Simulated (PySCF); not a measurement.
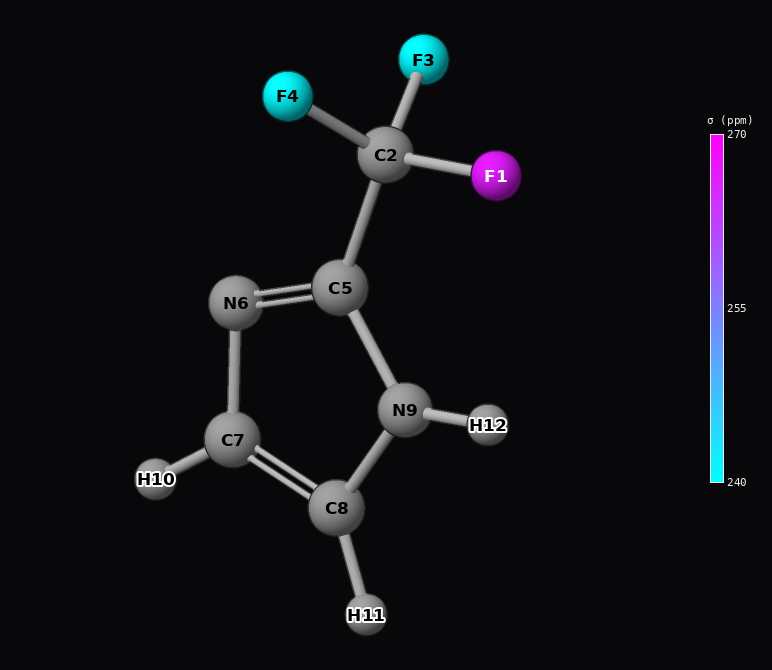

Atoms are coloured by their isotropic NMR shieldings (F only, the others grey). The geometry was computed by an optimisation with GFN2-xTB. No frequency run is at hand to confirm it as a minimum. Method: GIAO PBE0/pcSseg-1 NMR shielding, non-relativistic, gas phase (PySCF 2.14.0).

List the isotropic NMR shieldings of the F atoms.

| atom | σ (ppm) |
| --- | --- |
| F1 | 266.6 |
| F3 | 240.7 |
| F4 | 240.5 |

Run time: the PBE0/pcSseg-1 NMR shielding run behind this (12 atoms in its input) took 14 s on one thread (processor not recorded).
